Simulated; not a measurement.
**C$_{4}$H$_{7}$N: molecular dynamics (part 1 of 4)**

The run: molecular dynamics of C$_{4}$H$_{7}$N. Method and program: RKS B3LYP/6-31G.

It belongs to a series of runs on one base structure; here: dynamics from the highest image of the converged band. Figures and captions count atoms from 1; the log counts them from 0 in places.

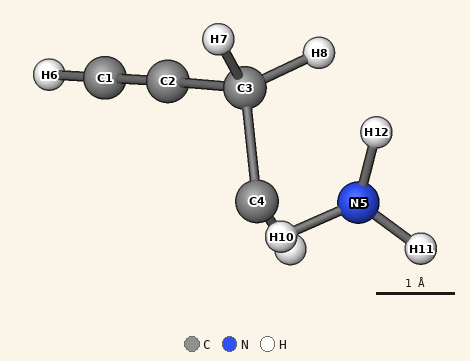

Figure 1. The structure as given in the input (ball-and-stick view, seen at a tilt; atoms are numbered from 1 in the order of the input).

**Summary**

- outcome: finished
- mean temperature over the second half: 1445 K
- trajectory: 200 steps, 100 fs
- ensemble: nve
- temperature in the input: 300.0 K
- time step: 0.5 fs
- potential energy (last step): −5746.1662 eV
- mean-field energy (last step): −5746.1662 eV
- largest force (length of the vector) (last step): 5.497 eV/Å
- hardware: 1 thread of Arm Neoverse V1, 24 GiB of memory available, shared host
- wall time: 9.8 min
- peak memory: 0.13 GiB

**Remarks**

So short a trajectory is not equilibrated.

**Input file**
```yaml
crystal:
  periodic: [false, false, false]
  atoms:
    - { symbol: C, position_ang: [-1.53372, 2.140514, 1.419784] }
    - { symbol: C, position_ang: [-0.740284, 1.291434, 1.071444] }
    - { symbol: C, position_ang: [0.213171, 0.271938, 0.61879] }
    - { symbol: C, position_ang: [-0.367029, -0.480801, -0.583851] }
    - { symbol: "N", position_ang: [0.896999, -1.56063, -1.141037] }
    - { symbol: H, position_ang: [-2.233702, 2.878856, 1.730903] }
    - { symbol: H, position_ang: [0.406988, -0.424483, 1.449189] }
    - { symbol: H, position_ang: [1.183349, 0.762643, 0.397636] }
    - { symbol: H, position_ang: [-0.47601, 0.188824, -1.447681] }
    - { symbol: H, position_ang: [-0.121269, -1.924831, -0.906022] }
    - { symbol: H, position_ang: [1.208402, -1.457257, -2.101697] }
    - { symbol: H, position_ang: [1.640104, -1.741408, -0.473561] }
basis:
  gaussian: { orbitals: "6-31G" }
hamiltonian:
  xc: b3lyp
md:
  timestep: 0.5
  n_steps: 200
  ensemble: nve
  temperature: 300.0
  initial_velocities: maxwell_boltzmann
  seed: 11354
```

Launch command:
```bash
dft run input.yaml --threads 1 --pin off --max-ram 2048MiB --backend cpu --events-out ev --progress --plain --runs-dir out
```

**Log**
```
Engine: dft, aarch64-unknown-linux-gnu
Functional definition: B3LYP
  parameter a0 = 0.2
  parameter ax = 0.72
  parameter ac = 0.81
  exchange = (1 - a0 - ax)*slater_x + ax*b88_x + a0*exact_x
  correlation = (1 - ac)*vwn_rpa_c + ac*lyp_c
927 factors; integrals over basis functions are off by at most 1.8e-4 eV
mean field evaluation 1: about -5738.0462 eV, gradient 5.2e1 eV
mean field evaluation 2: about -5737.3075 eV, gradient 5.5e1 eV
mean field evaluation 4: about -5744.8008 eV, gradient 2.9e0 eV
mean field evaluation 8: about -5744.8111 eV, gradient 3.1e-1 eV
mean field evaluation 16: about -5744.8114 eV, gradient 1.5e-5 eV
mean field -5744.81135290 eV, -211.1179232460 hartree, gradient 1.5e-5 eV, S^2 0.000000; 0 other end points of the search recorded, 0 dependent functions left out
the calculation of the forces begins
reference -5744.81157357 eV, -211.1179313557 hartree; 19, 19 occupied and 40, 40 virtual orbitals, 927 factors
md step     0: t =     0.00 fs  T =   300.0 K  F+E_penalty+E_count = -5744.81135290 eV  E_kin = 0.387780 eV  conserved = -5744.42357290 eV  (26 SCF iters)
these checks for a lower state are left out or cut short: starts, cluster_reference, orbital_swaps, neighbouring_geometries, increment
927 factors; integrals over basis functions are off by at most 1.8e-4 eV
mean field -5744.79764710 eV, -211.1174195672 hartree, gradient 4.6e-5 eV, S^2 0.000000; 0 other end points of the search recorded, 0 dependent functions left out
the calculation of the forces begins
reference -5744.79786789 eV, -211.1174276810 hartree; 19, 19 occupied and 40, 40 virtual orbitals, 927 factors
md step     1: t =     0.50 fs  T =   289.6 K  F+E_penalty+E_count = -5744.79764710 eV  E_kin = 0.374362 eV  conserved = -5744.42328490 eV  (27 SCF iters)
[... from here on the SCF iterations and repeated set-up lines of each step are left out, up to the last step ...]
md step     2: t =     1.00 fs  T =   261.6 K  F+E_penalty+E_count = -5744.76074679 eV  E_kin = 0.338151 eV  conserved = -5744.42259529 eV  (27 SCF iters)
md step     3: t =     1.50 fs  T =   224.1 K  F+E_penalty+E_count = -5744.71136654 eV  E_kin = 0.289622 eV  conserved = -5744.42174443 eV  (27 SCF iters)
md step     4: t =     2.00 fs  T =   187.1 K  F+E_penalty+E_count = -5744.66281340 eV  E_kin = 0.241814 eV  conserved = -5744.42099971 eV  (27 SCF iters)
md step     5: t =     2.50 fs  T =   159.5 K  F+E_penalty+E_count = -5744.62676682 eV  E_kin = 0.206185 eV  conserved = -5744.42058168 eV  (27 SCF iters)
md step     6: t =     3.00 fs  T =   146.4 K  F+E_penalty+E_count = -5744.60980560 eV  E_kin = 0.189207 eV  conserved = -5744.42059819 eV  (27 SCF iters)
md step     7: t =     3.50 fs  T =   147.5 K  F+E_penalty+E_count = -5744.61171049 eV  E_kin = 0.190700 eV  conserved = -5744.42101022 eV  (27 SCF iters)
md step     8: t =     4.00 fs  T =   158.2 K  F+E_penalty+E_count = -5744.62607386 eV  E_kin = 0.204427 eV  conserved = -5744.42164676 eV  (27 SCF iters)
md step     9: t =     4.50 fs  T =   170.8 K  F+E_penalty+E_count = -5744.64297918 eV  E_kin = 0.220715 eV  conserved = -5744.42226460 eV  (27 SCF iters)
md step    10: t =     5.00 fs  T =   178.1 K  F+E_penalty+E_count = -5744.65281606 eV  E_kin = 0.230187 eV  conserved = -5744.42262927 eV  (27 SCF iters)
md step    11: t =     5.50 fs  T =   175.9 K  F+E_penalty+E_count = -5744.64995132 eV  E_kin = 0.227355 eV  conserved = -5744.42259663 eV  (27 SCF iters)
md step    12: t =     6.00 fs  T =   164.6 K  F+E_penalty+E_count = -5744.63495293 eV  E_kin = 0.212774 eV  conserved = -5744.42217856 eV  (27 SCF iters)
md step    13: t =     6.50 fs  T =   149.2 K  F+E_penalty+E_count = -5744.61435224 eV  E_kin = 0.192793 eV  conserved = -5744.42155897 eV  (27 SCF iters)
md step    14: t =     7.00 fs  T =   136.7 K  F+E_penalty+E_count = -5744.59777291 eV  E_kin = 0.176758 eV  conserved = -5744.42101461 eV  (27 SCF iters)
md step    15: t =     7.50 fs  T =   133.8 K  F+E_penalty+E_count = -5744.59368916 eV  E_kin = 0.172931 eV  conserved = -5744.42075828 eV  (27 SCF iters)
md step    16: t =     8.00 fs  T =   143.4 K  F+E_penalty+E_count = -5744.60615765 eV  E_kin = 0.185339 eV  conserved = -5744.42081870 eV  (26 SCF iters)
md step    17: t =     8.50 fs  T =   165.0 K  F+E_penalty+E_count = -5744.63429778 eV  E_kin = 0.213238 eV  conserved = -5744.42105991 eV  (27 SCF iters)
md step    18: t =     9.00 fs  T =   195.7 K  F+E_penalty+E_count = -5744.67428406 eV  E_kin = 0.252980 eV  conserved = -5744.42130419 eV  (27 SCF iters)
md step    19: t =     9.50 fs  T =   232.6 K  F+E_penalty+E_count = -5744.72209246 eV  E_kin = 0.300661 eV  conserved = -5744.42143140 eV  (27 SCF iters)
md step    20: t =    10.00 fs  T =   273.9 K  F+E_penalty+E_count = -5744.77547888 eV  E_kin = 0.354083 eV  conserved = -5744.42139633 eV  (27 SCF iters)
md step    21: t =    10.50 fs  T =   320.0 K  F+E_penalty+E_count = -5744.83481311 eV  E_kin = 0.413611 eV  conserved = -5744.42120243 eV  (27 SCF iters)
md step    22: t =    11.00 fs  T =   373.1 K  F+E_penalty+E_count = -5744.90310056 eV  E_kin = 0.482222 eV  conserved = -5744.42087831 eV  (27 SCF iters)
md step    23: t =    11.50 fs  T =   437.2 K  F+E_penalty+E_count = -5744.98556647 eV  E_kin = 0.565098 eV  conserved = -5744.42046811 eV  (27 SCF iters)
md step    24: t =    12.00 fs  T =   517.5 K  F+E_penalty+E_count = -5745.08900329 eV  E_kin = 0.668969 eV  conserved = -5744.42003399 eV  (27 SCF iters)
md step    25: t =    12.50 fs  T =   619.8 K  F+E_penalty+E_count = -5745.22088666 eV  E_kin = 0.801209 eV  conserved = -5744.41967761 eV  (26 SCF iters)
md step    26: t =    13.00 fs  T =   749.2 K  F+E_penalty+E_count = -5745.38799174 eV  E_kin = 0.968423 eV  conserved = -5744.41956923 eV  (26 SCF iters)
md step    27: t =    13.50 fs  T =   908.4 K  F+E_penalty+E_count = -5745.59413023 eV  E_kin = 1.174204 eV  conserved = -5744.41992591 eV  (26 SCF iters)
md step    28: t =    14.00 fs  T =  1095.9 K  F+E_penalty+E_count = -5745.83739684 eV  E_kin = 1.416585 eV  conserved = -5744.42081137 eV  (26 SCF iters)
md step    29: t =    14.50 fs  T =  1305.7 K  F+E_penalty+E_count = -5746.10958748 eV  E_kin = 1.687807 eV  conserved = -5744.42178006 eV  (26 SCF iters)
md step    30: t =    15.00 fs  T =  1531.9 K  F+E_penalty+E_count = -5746.40203840 eV  E_kin = 1.980127 eV  conserved = -5744.42191159 eV  (24 SCF iters)
md step    31: t =    15.50 fs  T =  1775.5 K  F+E_penalty+E_count = -5746.71618977 eV  E_kin = 2.295048 eV  conserved = -5744.42114211 eV  (24 SCF iters)
md step    32: t =    16.00 fs  T =  2042.4 K  F+E_penalty+E_count = -5747.06175480 eV  E_kin = 2.639990 eV  conserved = -5744.42176513 eV  (24 SCF iters)
md step    33: t =    16.50 fs  T =  2322.0 K  F+E_penalty+E_count = -5747.42754206 eV  E_kin = 3.001381 eV  conserved = -5744.42616058 eV  (24 SCF iters)
md step    34: t =    17.00 fs  T =  2570.6 K  F+E_penalty+E_count = -5747.75522791 eV  E_kin = 3.322767 eV  conserved = -5744.43246075 eV  (24 SCF iters)
md step    35: t =    17.50 fs  T =  2729.3 K  F+E_penalty+E_count = -5747.96414843 eV  E_kin = 3.527884 eV  conserved = -5744.43626425 eV  (26 SCF iters)
md step    36: t =    18.00 fs  T =  2761.5 K  F+E_penalty+E_count = -5748.00538115 eV  E_kin = 3.569568 eV  conserved = -5744.43581350 eV  (26 SCF iters)
md step    37: t =    18.50 fs  T =  2670.7 K  F+E_penalty+E_count = -5747.88470696 eV  E_kin = 3.452202 eV  conserved = -5744.43250536 eV  (26 SCF iters)
md step    38: t =    19.00 fs  T =  2489.1 K  F+E_penalty+E_count = -5747.64587606 eV  E_kin = 3.217461 eV  conserved = -5744.42841464 eV  (26 SCF iters)
md step    39: t =    19.50 fs  T =  2258.0 K  F+E_penalty+E_count = -5747.34362322 eV  E_kin = 2.918744 eV  conserved = -5744.42487961 eV  (26 SCF iters)
md step    40: t =    20.00 fs  T =  2013.7 K  F+E_penalty+E_count = -5747.02531450 eV  E_kin = 2.602868 eV  conserved = -5744.42244615 eV  (27 SCF iters)
md step    41: t =    20.50 fs  T =  1780.9 K  F+E_penalty+E_count = -5746.72309577 eV  E_kin = 2.301952 eV  conserved = -5744.42114393 eV  (26 SCF iters)
md step    42: t =    21.00 fs  T =  1572.4 K  F+E_penalty+E_count = -5746.45318595 eV  E_kin = 2.032450 eV  conserved = -5744.42073563 eV  (26 SCF iters)
md step    43: t =    21.50 fs  T =  1391.1 K  F+E_penalty+E_count = -5746.21909039 eV  E_kin = 1.798197 eV  conserved = -5744.42089382 eV  (26 SCF iters)
md step    44: t =    22.00 fs  T =  1233.9 K  F+E_penalty+E_count = -5746.01626546 eV  E_kin = 1.594945 eV  conserved = -5744.42132045 eV  (26 SCF iters)
md step    45: t =    22.50 fs  T =  1094.5 K  F+E_penalty+E_count = -5745.83652690 eV  E_kin = 1.414736 eV  conserved = -5744.42179043 eV  (26 SCF iters)
md step    46: t =    23.00 fs  T =   966.6 K  F+E_penalty+E_count = -5745.67150546 eV  E_kin = 1.249369 eV  conserved = -5744.42213617 eV  (26 SCF iters)
md step    47: t =    23.50 fs  T =   845.6 K  F+E_penalty+E_count = -5745.51523495 eV  E_kin = 1.093001 eV  conserved = -5744.42223428 eV  (27 SCF iters)
md step    48: t =    24.00 fs  T =   730.3 K  F+E_penalty+E_count = -5745.36602020 eV  E_kin = 0.944002 eV  conserved = -5744.42201799 eV  (28 SCF iters)
md step    49: t =    24.50 fs  T =   623.4 K  F+E_penalty+E_count = -5745.22733587 eV  E_kin = 0.805816 eV  conserved = -5744.42151986 eV  (27 SCF iters)
md step    50: t =    25.00 fs  T =   530.9 K  F+E_penalty+E_count = -5745.10712907 eV  E_kin = 0.686226 eV  conserved = -5744.42090339 eV  (27 SCF iters)
md step    51: t =    25.50 fs  T =   460.1 K  F+E_penalty+E_count = -5745.01513227 eV  E_kin = 0.594705 eV  conserved = -5744.42042701 eV  (27 SCF iters)
md step    52: t =    26.00 fs  T =   416.6 K  F+E_penalty+E_count = -5744.95882230 eV  E_kin = 0.538503 eV  conserved = -5744.42031927 eV  (27 SCF iters)
md step    53: t =    26.50 fs  T =   401.8 K  F+E_penalty+E_count = -5744.93993402 eV  E_kin = 0.519304 eV  conserved = -5744.42062973 eV  (27 SCF iters)
md step    54: t =    27.00 fs  T =   412.0 K  F+E_penalty+E_count = -5744.95373737 eV  E_kin = 0.532564 eV  conserved = -5744.42117343 eV  (27 SCF iters)
md step    55: t =    27.50 fs  T =   441.1 K  F+E_penalty+E_count = -5744.99185565 eV  E_kin = 0.570222 eV  conserved = -5744.42163379 eV  (27 SCF iters)
md step    56: t =    28.00 fs  T =   483.8 K  F+E_penalty+E_count = -5745.04711658 eV  E_kin = 0.625378 eV  conserved = -5744.42173882 eV  (27 SCF iters)
md step    57: t =    28.50 fs  T =   538.8 K  F+E_penalty+E_count = -5745.11780414 eV  E_kin = 0.696425 eV  conserved = -5744.42137891 eV  (27 SCF iters)
md step    58: t =    29.00 fs  T =   610.3 K  F+E_penalty+E_count = -5745.20948742 eV  E_kin = 0.788872 eV  conserved = -5744.42061545 eV  (26 SCF iters)
md step    59: t =    29.50 fs  T =   707.5 K  F+E_penalty+E_count = -5745.33418031 eV  E_kin = 0.914540 eV  conserved = -5744.41964007 eV  (25 SCF iters)
md step    60: t =    30.00 fs  T =   842.2 K  F+E_penalty+E_count = -5745.50740581 eV  E_kin = 1.088647 eV  conserved = -5744.41875880 eV  (26 SCF iters)
md step    61: t =    30.50 fs  T =  1025.1 K  F+E_penalty+E_count = -5745.74351288 eV  E_kin = 1.325087 eV  conserved = -5744.41842609 eV  (26 SCF iters)
md step    62: t =    31.00 fs  T =  1260.8 K  F+E_penalty+E_count = -5746.04897021 eV  E_kin = 1.629668 eV  conserved = -5744.41930191 eV  (26 SCF iters)
md step    63: t =    31.50 fs  T =  1540.2 K  F+E_penalty+E_count = -5746.41310630 eV  E_kin = 1.990852 eV  conserved = -5744.42225393 eV  (25 SCF iters)
md step    64: t =    32.00 fs  T =  1832.6 K  F+E_penalty+E_count = -5746.79683604 eV  E_kin = 2.368844 eV  conserved = -5744.42799167 eV  (25 SCF iters)
md step    65: t =    32.50 fs  T =  2081.1 K  F+E_penalty+E_count = -5747.12556018 eV  E_kin = 2.689987 eV  conserved = -5744.43557357 eV  (24 SCF iters)
md step    66: t =    33.00 fs  T =  2219.2 K  F+E_penalty+E_count = -5747.30794386 eV  E_kin = 2.868494 eV  conserved = -5744.43944992 eV  (24 SCF iters)
md step    67: t =    33.50 fs  T =  2231.4 K  F+E_penalty+E_count = -5747.31506665 eV  E_kin = 2.884295 eV  conserved = -5744.43077131 eV  (24 SCF iters)
md step    68: t =    34.00 fs  T =  2218.2 K  F+E_penalty+E_count = -5747.28195426 eV  E_kin = 2.867292 eV  conserved = -5744.41466234 eV  (24 SCF iters)
md step    69: t =    34.50 fs  T =  2320.1 K  F+E_penalty+E_count = -5747.41522744 eV  E_kin = 2.998974 eV  conserved = -5744.41625377 eV  (23 SCF iters)
md step    70: t =    35.00 fs  T =  2520.4 K  F+E_penalty+E_count = -5747.69269858 eV  E_kin = 3.257817 eV  conserved = -5744.43488140 eV  (24 SCF iters)
md step    71: t =    35.50 fs  T =  2653.3 K  F+E_penalty+E_count = -5747.87424793 eV  E_kin = 3.429719 eV  conserved = -5744.44452896 eV  (23 SCF iters)
md step    72: t =    36.00 fs  T =  2609.8 K  F+E_penalty+E_count = -5747.81391768 eV  E_kin = 3.373412 eV  conserved = -5744.44050571 eV  (24 SCF iters)
md step    73: t =    36.50 fs  T =  2407.9 K  F+E_penalty+E_count = -5747.54494915 eV  E_kin = 3.112430 eV  conserved = -5744.43251879 eV  (25 SCF iters)
md step    74: t =    37.00 fs  T =  2119.5 K  F+E_penalty+E_count = -5747.16604307 eV  E_kin = 2.739638 eV  conserved = -5744.42640553 eV  (25 SCF iters)
md step    75: t =    37.50 fs  T =  1806.4 K  F+E_penalty+E_count = -5746.75790791 eV  E_kin = 2.334920 eV  conserved = -5744.42298811 eV  (25 SCF iters)
md step    76: t =    38.00 fs  T =  1504.8 K  F+E_penalty+E_count = -5746.36646870 eV  E_kin = 1.945077 eV  conserved = -5744.42139161 eV  (26 SCF iters)
md step    77: t =    38.50 fs  T =  1231.7 K  F+E_penalty+E_count = -5746.01286034 eV  E_kin = 1.592130 eV  conserved = -5744.42073029 eV  (26 SCF iters)
md step    78: t =    39.00 fs  T =   994.0 K  F+E_penalty+E_count = -5745.70537760 eV  E_kin = 1.284904 eV  conserved = -5744.42047382 eV  (26 SCF iters)
md step    79: t =    39.50 fs  T =   794.2 K  F+E_penalty+E_count = -5745.44696154 eV  E_kin = 1.026606 eV  conserved = -5744.42035559 eV  (27 SCF iters)
md step    80: t =    40.00 fs  T =   633.4 K  F+E_penalty+E_count = -5745.23900297 eV  E_kin = 0.818769 eV  conserved = -5744.42023408 eV  (27 SCF iters)
md step    81: t =    40.50 fs  T =   513.1 K  F+E_penalty+E_count = -5745.08330676 eV  E_kin = 0.663276 eV  conserved = -5744.42003046 eV  (27 SCF iters)
md step    82: t =    41.00 fs  T =   435.9 K  F+E_penalty+E_count = -5744.98311552 eV  E_kin = 0.563386 eV  conserved = -5744.41972928 eV  (27 SCF iters)
md step    83: t =    41.50 fs  T =   405.2 K  F+E_penalty+E_count = -5744.94320965 eV  E_kin = 0.523823 eV  conserved = -5744.41938626 eV  (27 SCF iters)
md step    84: t =    42.00 fs  T =   425.4 K  F+E_penalty+E_count = -5744.96902437 eV  E_kin = 0.549928 eV  conserved = -5744.41909607 eV  (27 SCF iters)
md step    85: t =    42.50 fs  T =   500.0 K  F+E_penalty+E_count = -5745.06523975 eV  E_kin = 0.646302 eV  conserved = -5744.41893735 eV  (27 SCF iters)
md step    86: t =    43.00 fs  T =   631.0 K  F+E_penalty+E_count = -5745.23462528 eV  E_kin = 0.815676 eV  conserved = -5744.41894888 eV  (26 SCF iters)
md step    87: t =    43.50 fs  T =   818.7 K  F+E_penalty+E_count = -5745.47747296 eV  E_kin = 1.058289 eV  conserved = -5744.41918393 eV  (26 SCF iters)
md step    88: t =    44.00 fs  T =  1060.6 K  F+E_penalty+E_count = -5745.79082819 eV  E_kin = 1.370981 eV  conserved = -5744.41984720 eV  (26 SCF iters)
md step    89: t =    44.50 fs  T =  1349.3 K  F+E_penalty+E_count = -5746.16561159 eV  E_kin = 1.744163 eV  conserved = -5744.42144908 eV  (24 SCF iters)
md step    90: t =    45.00 fs  T =  1666.9 K  F+E_penalty+E_count = -5746.57954750 eV  E_kin = 2.154673 eV  conserved = -5744.42487423 eV  (25 SCF iters)
md step    91: t =    45.50 fs  T =  1976.1 K  F+E_penalty+E_count = -5746.98537634 eV  E_kin = 2.554255 eV  conserved = -5744.43112125 eV  (25 SCF iters)
md step    92: t =    46.00 fs  T =  2211.9 K  F+E_penalty+E_count = -5747.29918491 eV  E_kin = 2.859122 eV  conserved = -5744.44006263 eV  (26 SCF iters)
md step    93: t =    46.50 fs  T =  2290.9 K  F+E_penalty+E_count = -5747.40838129 eV  E_kin = 2.961216 eV  conserved = -5744.44716504 eV  (26 SCF iters)
md step    94: t =    47.00 fs  T =  2167.3 K  F+E_penalty+E_count = -5747.24273208 eV  E_kin = 2.801480 eV  conserved = -5744.44125161 eV  (26 SCF iters)
md step    95: t =    47.50 fs  T =  1933.6 K  F+E_penalty+E_count = -5746.91810283 eV  E_kin = 2.499413 eV  conserved = -5744.41868964 eV  (25 SCF iters)
md step    96: t =    48.00 fs  T =  1811.2 K  F+E_penalty+E_count = -5746.74750542 eV  E_kin = 2.341172 eV  conserved = -5744.40633299 eV  (26 SCF iters)
md step    97: t =    48.50 fs  T =  1912.4 K  F+E_penalty+E_count = -5746.89361942 eV  E_kin = 2.471944 eV  conserved = -5744.42167584 eV  (26 SCF iters)
md step    98: t =    49.00 fs  T =  2106.9 K  F+E_penalty+E_count = -5747.16119810 eV  E_kin = 2.723396 eV  conserved = -5744.43780175 eV  (24 SCF iters)
md step    99: t =    49.50 fs  T =  2222.2 K  F+E_penalty+E_count = -5747.31152061 eV  E_kin = 2.872384 eV  conserved = -5744.43913640 eV  (25 SCF iters)
md step   100: t =    50.00 fs  T =  2209.0 K  F+E_penalty+E_count = -5747.28898425 eV  E_kin = 2.855378 eV  conserved = -5744.43360596 eV  (26 SCF iters)
md step   101: t =    50.50 fs  T =  2102.2 K  F+E_penalty+E_count = -5747.14596373 eV  E_kin = 2.717296 eV  conserved = -5744.42866800 eV  (26 SCF iters)
md step   102: t =    51.00 fs  T =  1945.5 K  F+E_penalty+E_count = -5746.94064131 eV  E_kin = 2.514729 eV  conserved = -5744.42591208 eV  (25 SCF iters)
md step   103: t =    51.50 fs  T =  1765.9 K  F+E_penalty+E_count = -5746.70723540 eV  E_kin = 2.282622 eV  conserved = -5744.42461357 eV  (27 SCF iters)
```
